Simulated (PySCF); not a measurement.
**Run report: SiNH3, geometry relaxation**

System: SiNH3.
Method: RKS PBE0-D4/def2-TZVP, density fitting (PySCF 2.14.0).

The geometry is a transition state displaced along its imaginary mode. The reaction was set up to form H1–Si3 and to break H1–N2 (atoms counted from 1 in the order of the input); sticks are drawn by distance alone.

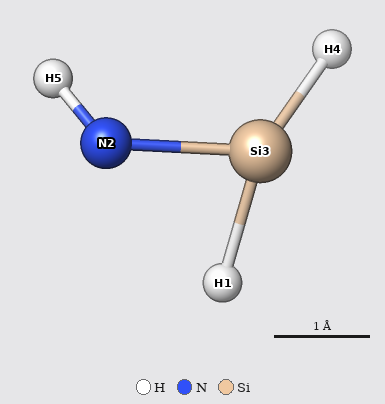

Figure 1. The starting structure (ball-and-stick view, seen at a tilt; atoms are numbered from 1 in the order of the input).

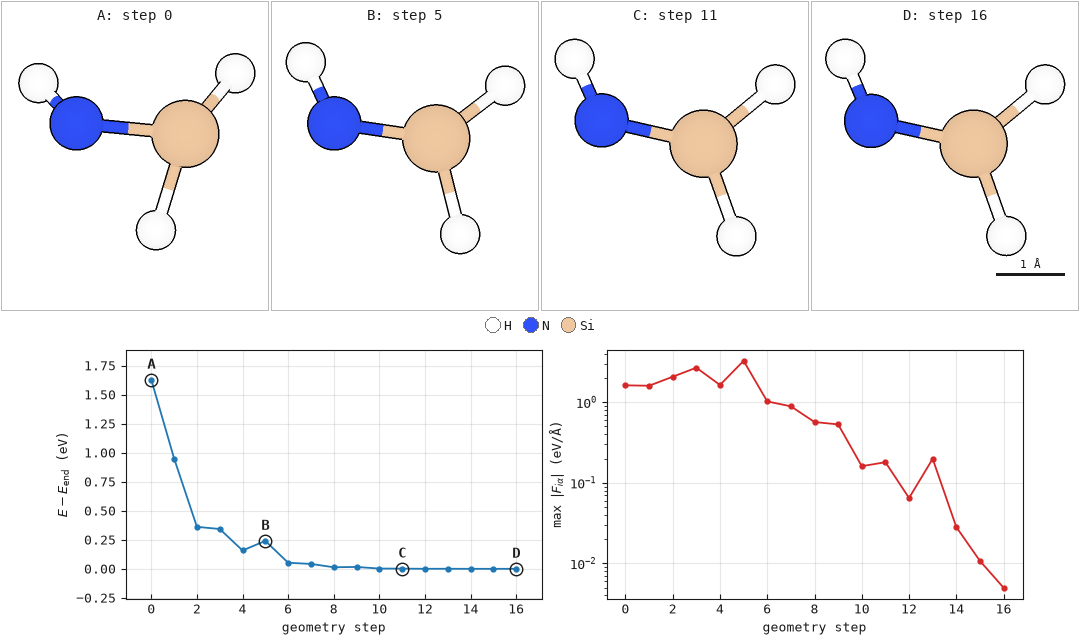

Figure 2. Frames of the relaxation (ball-and-stick view, seen at a tilt) above the curves, on which the letters mark them (the first geometry is step 0 here and step 1 in the log).

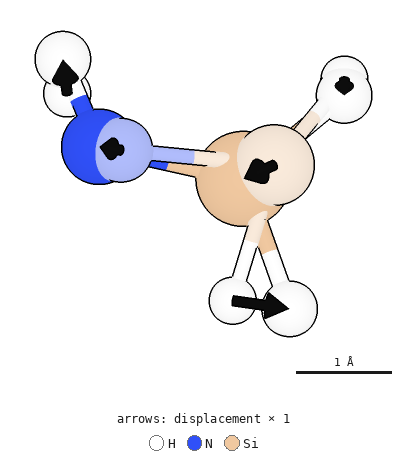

Figure 3. Start (faint) and end (solid) with the displacements as black arrows, at true length (ball-and-stick view, seen at a tilt). The two geometries are laid on each other by the best rigid fit. H1 moves most after the best rigid fit: 0.62 Å. By element the largest moves are H 0.62 Å, Si 0.45 Å, N 0.29 Å. Among the contacts that change: N2–Si3 1.639 → 1.593 Å, Si3–H4 1.525 → 1.490 Å, H1–Si3 1.499 → 1.477 Å, N2–H5 0.994 → 1.012 Å. Among the angles that change: H1–Si3–N2 79.6° → 118.1°, H1–Si3–H4 130.0° → 112.5°, N2–Si3–H4 121.2° → 129.4°. After 16 geometry steps the energy has fallen by 1.628 eV. The largest force component goes from 1.6 to 0.005 eV/Å. (Atoms are counted from 1 in the order of the input.)

The input that produced these results follows, with the program's output.

### The input
```python
import json, numpy as np
from pyscf import gto, scf, dft, mp, cc
EV, BOHR = 27.211386245988, 0.529177210903
mol = gto.M(atom="""
H -0.772202 -1.090469 -0.745323
N 0.446925 -0.549312 0.759563
Si 0.150441 0.090262 -0.719620
H -0.152984 1.575251 -0.891323
H 0.327820 -0.025732 1.596603
""", basis="def2-tzvp", charge=0, spin=0, max_memory=7225, verbose=0)
def mean_field(mol, dm=None):
    mf = dft.RKS(mol, xc="pbe0").density_fit()
    mf.conv_tol = 1e-9; mf.grids.level = 4
    mf.kernel(dm0=dm)
    if not mf.converged: mf = mf.newton().run(mf.mo_coeff, mf.mo_occ)
    assert mf.converged
    return mf
def d4(mol):
    from pyscf.dispersion.dftd4 import DFTD4Dispersion
    real = gto.M(atom=[(mol.atom_pure_symbol(i), mol.atom_coord(i)) for i in range(5)], unit='B', charge=mol.charge, spin=None, basis='def2-svp', verbose=0)
    r = DFTD4Dispersion(real, xc="pbe0", atm=True).get_dispersion(grad=True); return r["energy"], r["gradient"]
def energy_and_gradient(mol, dm=None):
    mf = mean_field(mol, dm); e, g = d4(mol)
    return mf, (mf.e_tot + e) * EV, (mf.nuc_grad_method().kernel()[:5] + g) * EV / BOHR
out = {}
# rational-function steps on a BFGS-updated Hessian; the first Hessian (eV/A^2) comes from GFN2-xTB
H = np.load("h0.npy"); x = mol.atom_coords(unit="A").ravel(); dm = old = None; trust = 0.2; steps = []
for it in range(90):
    mol.set_geom_(x.reshape(-1, 3), unit="A"); mf, e, g = energy_and_gradient(mol, dm); g = g.ravel(); dm = mf.make_rdm1()
    print(f"relax step {it + 1}: E = {e:.6f} eV, largest force component {abs(g).max():.4f} eV/A", flush=True); steps.append([e, x.reshape(-1, 3).tolist(), (-g).reshape(-1, 3).tolist()])
    if abs(g).max() < 0.008: out['converged'] = True; break
    if old is not None:
        s, z = x - old[0], g - old[1]
        if s @ z > 1e-8: H = H + np.outer(z, z) / (s @ z) - np.outer(H @ s, H @ s) / (s @ H @ s)
        trust = max(0.03, trust / 2) if e > old[2] + 1e-4 else min(0.35, trust * 1.3)
    w, V = np.linalg.eigh(H); w = np.maximum(abs(w), 0.08); f = V.T @ g; M = np.diag(np.append(w, 0.0)); M[-1, :-1] = M[:-1, -1] = f
    dx = V @ (-f / (w - np.linalg.eigvalsh(M)[0])); big = np.linalg.norm(dx.reshape(-1, 3), axis=1).max(); dx *= min(1, trust / big)
    old = (x, g, e); x = x + dx
out.update(energy=e, forces=steps[-1][2], positions=steps[-1][1], steps=steps)
out['s2'] = mf.spin_square()[0]; out['nelec'] = mol.nelec
print(f"Total energy {out['energy']:.6f} eV, <S^2> {out['s2']:.4f}")
json.dump(out, open("out.json", "w"), default=float)
```

Launch command:
```bash
OMP_NUM_THREADS=4 python run.py
```

### Log
```
relax step 1: E = -9409.320570 eV, largest force component 1.6203 eV/A
relax step 2: E = -9409.998927 eV, largest force component 1.6017 eV/A
relax step 3: E = -9410.587034 eV, largest force component 2.0713 eV/A
relax step 4: E = -9410.605549 eV, largest force component 2.6822 eV/A
relax step 5: E = -9410.790433 eV, largest force component 1.6369 eV/A
relax step 6: E = -9410.708083 eV, largest force component 3.2614 eV/A
relax step 7: E = -9410.896361 eV, largest force component 1.0233 eV/A
relax step 8: E = -9410.906401 eV, largest force component 0.8892 eV/A
relax step 9: E = -9410.934931 eV, largest force component 0.5678 eV/A
relax step 10: E = -9410.932408 eV, largest force component 0.5306 eV/A
relax step 11: E = -9410.946187 eV, largest force component 0.1608 eV/A
relax step 12: E = -9410.947023 eV, largest force component 0.1801 eV/A
relax step 13: E = -9410.948241 eV, largest force component 0.0648 eV/A
relax step 14: E = -9410.948014 eV, largest force component 0.1987 eV/A
relax step 15: E = -9410.948520 eV, largest force component 0.0282 eV/A
relax step 16: E = -9410.948549 eV, largest force component 0.0107 eV/A
relax step 17: E = -9410.948560 eV, largest force component 0.0050 eV/A
Total energy -9410.948560 eV, <S^2> 0.0000
```

### Trajectory as extended XYZ (Å, eV, eV/Å), 17 frames, from step=1 to step=17
```
5
Properties=species:S:1:pos:R:3:forces:R:3 step=1 energy=-9409.32057
H    -0.7722   -1.0905   -0.7453   -0.0855   0.1493  -1.6203
N     0.4469   -0.5493    0.7596   -0.2266  -0.0895  -0.6567
Si    0.1504    0.0903   -0.7196   -0.4703  -0.4456   1.6072
H    -0.1530    1.5753   -0.8913   -0.0393  -0.3910  -0.3277
H     0.3278   -0.0257    1.5966    0.8215   0.7773   0.9972
5
Properties=species:S:1:pos:R:3:forces:R:3 step=2 energy=-9409.99893
H    -0.7584   -1.0969   -0.9401   -0.0026   0.3966  -1.6017
N     0.3305   -0.5494    0.8288    0.5725   1.1884   1.4188
Si    0.0891    0.0885   -0.6379   -0.9504  -0.8484   1.5176
H    -0.1623    1.5402   -0.9376    0.1188  -0.2179  -0.3973
H     0.5010    0.0177    1.6867    0.2621  -0.5183  -0.9378
5
Properties=species:S:1:pos:R:3:forces:R:3 step=3 energy=-9410.58703
H    -0.7851   -1.0697   -1.1973    0.8724   1.1057  -0.1823
N     0.3692   -0.5423    0.9295    0.4616   1.2133   2.0713
Si    0.0147    0.0656   -0.4947   -1.6468  -1.1071  -0.4962
H    -0.1747    1.4725   -0.9992    0.2313  -0.2519  -0.0170
H     0.5759    0.0741    1.7614    0.0810  -0.9601  -1.3757
5
Properties=species:S:1:pos:R:3:forces:R:3 step=4 energy=-9410.60555
H    -0.8914   -1.0724   -1.1824   -0.3669  -0.9283  -0.5301
N     0.5277   -0.4320    0.9969   -0.9199   1.5688  -0.3371
Si   -0.2429   -0.0576   -0.4259    2.0811   1.4909   2.6822
H    -0.2548    1.3085   -1.1542   -0.1273  -0.7854   0.4328
H     0.8601    0.2533    1.7656   -0.6671  -1.3465  -2.2481
5
Properties=species:S:1:pos:R:3:forces:R:3 step=5 energy=-9410.79043
H    -0.6501   -1.0499   -1.4350    0.3958   0.6586   1.0807
N     0.4523   -0.4232    1.0293   -1.0324  -0.7088  -1.6369
Si   -0.2050    0.0049   -0.3722    0.4158  -1.4035  -0.0529
H    -0.2662    1.3092   -1.0190   -0.1507   0.6683  -0.0664
H     0.6673    0.1585    1.7968    0.3720   0.7855   0.6756
5
Properties=species:S:1:pos:R:3:forces:R:3 step=6 energy=-9410.70808
H    -0.7737   -1.0213   -1.1878    0.2074  -0.2813  -0.5518
N     0.2487   -0.4793    1.0215    0.9534   0.4753   3.2614
Si    0.0235   -0.0444   -0.4465   -1.4817   0.8576  -2.2663
H    -0.0496    1.3107   -1.0998    0.3767  -0.1676   0.1019
H     0.5505    0.2340    1.7122   -0.0559  -0.8841  -0.5451
5
Properties=species:S:1:pos:R:3:forces:R:3 step=7 energy=-9410.89636
H    -0.6503   -1.0790   -1.2977    0.0852  -0.2528  -0.1813
N     0.1981   -0.4180    1.0813    0.3276   0.2328   0.9072
Si   -0.0485   -0.0587   -0.4372   -0.4413   1.0233  -0.4944
H    -0.0140    1.3048   -1.1378    0.1482  -0.5973   0.2819
H     0.5143    0.2504    1.7912   -0.1196  -0.4059  -0.5132
5
Properties=species:S:1:pos:R:3:forces:R:3 step=8 energy=-9410.90640
H    -0.6088   -1.1049   -1.3367    0.0650   0.3482   0.0274
N     0.3092   -0.4257    1.0120    0.0448   0.0056   0.2137
Si   -0.1549    0.0033   -0.4471    0.1096  -0.8892   0.6344
H    -0.1803    1.3469   -0.9883   -0.1007   0.6317  -0.4965
H     0.6352    0.1805    1.7604   -0.1189  -0.0964  -0.3791
5
Properties=species:S:1:pos:R:3:forces:R:3 step=9 energy=-9410.93493
H    -0.6103   -1.0703   -1.3529    0.0950   0.0367   0.1399
N     0.2700   -0.4312    1.0673   -0.3065  -0.5678  -0.2931
Si   -0.1259   -0.0280   -0.4131   -0.0456   0.0929  -0.3102
H    -0.0691    1.3099   -1.0730   -0.0284  -0.0160   0.0382
H     0.5358    0.2195    1.7726    0.2853   0.4545   0.4249
5
Properties=species:S:1:pos:R:3:forces:R:3 step=10 energy=-9410.93241
H    -0.5314   -1.1426   -1.3236    0.0788   0.1314   0.1537
N     0.2248   -0.4061    1.0972    0.3444   0.5122   0.5177
Si   -0.1057   -0.0414   -0.4164   -0.2106   0.1221  -0.3514
H    -0.1327    1.2893   -1.1313    0.0790  -0.2616   0.2102
H     0.5443    0.3021    1.7733   -0.2913  -0.5040  -0.5306
5
Properties=species:S:1:pos:R:3:forces:R:3 step=11 energy=-9410.94619
H    -0.5803   -1.1002   -1.3239    0.0012  -0.0769  -0.1049
N     0.2571   -0.4276    1.0664    0.0104   0.0177   0.1020
Si   -0.1174   -0.0304   -0.4279   -0.0307   0.0473   0.1608
H    -0.1121    1.3076   -1.0744    0.0129   0.0552  -0.0583
H     0.5522    0.2532    1.7563    0.0062  -0.0430  -0.1000
5
Properties=species:S:1:pos:R:3:forces:R:3 step=12 energy=-9410.94702
H    -0.5694   -1.0962   -1.3479    0.0323   0.0988   0.0972
N     0.2534   -0.4324    1.0696   -0.0389  -0.0706   0.0774
Si   -0.1348   -0.0250   -0.4167    0.0074  -0.0621  -0.1801
H    -0.0998    1.3142   -1.0702   -0.0273   0.0018   0.0061
H     0.5503    0.2456    1.7575    0.0265   0.0325  -0.0009
5
Properties=species:S:1:pos:R:3:forces:R:3 step=13 energy=-9410.94824
H    -0.5489   -1.1138   -1.3346    0.0206   0.0204   0.0245
N     0.2485   -0.4196    1.0787   -0.0311  -0.0071  -0.0648
Si   -0.1221   -0.0318   -0.4217   -0.0068  -0.0402   0.0468
H    -0.1166    1.3006   -1.0889    0.0056   0.0089   0.0078
H     0.5383    0.2739    1.7554    0.0116   0.0183  -0.0148
5
Properties=species:S:1:pos:R:3:forces:R:3 step=14 energy=-9410.94801
H    -0.5687   -1.0938   -1.3421   -0.0085  -0.0424  -0.0354
N     0.2385   -0.4336    1.0730    0.0553   0.0796   0.1987
Si   -0.1240   -0.0314   -0.4226   -0.0076   0.0837  -0.0473
H    -0.0879    1.3093   -1.0732   -0.0029  -0.0077  -0.0053
H     0.5410    0.2628    1.7473   -0.0361  -0.1128  -0.1110
5
Properties=species:S:1:pos:R:3:forces:R:3 step=15 energy=-9410.94852
H    -0.5518   -1.1061   -1.3393    0.0029   0.0023  -0.0041
N     0.2423   -0.4250    1.0752    0.0029   0.0105   0.0282
Si   -0.1237   -0.0300   -0.4232   -0.0033   0.0018  -0.0035
H    -0.1054    1.3068   -1.0819   -0.0004  -0.0020   0.0010
H     0.5380    0.2703    1.7488   -0.0020  -0.0123  -0.0220
5
Properties=species:S:1:pos:R:3:forces:R:3 step=16 energy=-9410.94855
H    -0.5470   -1.1069   -1.3422    0.0031   0.0013   0.0053
N     0.2400   -0.4227    1.0765   -0.0030   0.0050  -0.0030
Si   -0.1230   -0.0306   -0.4240    0.0008  -0.0059   0.0085
H    -0.1045    1.3051   -1.0840    0.0003   0.0051  -0.0004
H     0.5344    0.2761    1.7469   -0.0012  -0.0051  -0.0107
5
Properties=species:S:1:pos:R:3:forces:R:3 step=17 energy=-9410.94856
H    -0.5447   -1.1063   -1.3436    0.0001   0.0012   0.0005
N     0.2389   -0.4219    1.0751   -0.0013  -0.0008  -0.0050
Si   -0.1227   -0.0294   -0.4255    0.0008  -0.0015   0.0019
H    -0.1039    1.3069   -1.0850    0.0000  -0.0008   0.0007
H     0.5336    0.2775    1.7443    0.0005   0.0023   0.0014
```

### Summary

```tsv
quantity	value
outcome	converged
total energy	−9410.9486 eV
largest force (length of the vector) at the end	0.005 eV/Å
hardware	4 threads of Oxide Virtual Turin-like, 27 GiB of memory available, shared host
wall time	50 s (CPU time 2.9 min)
peak memory	0.85 GiB
```
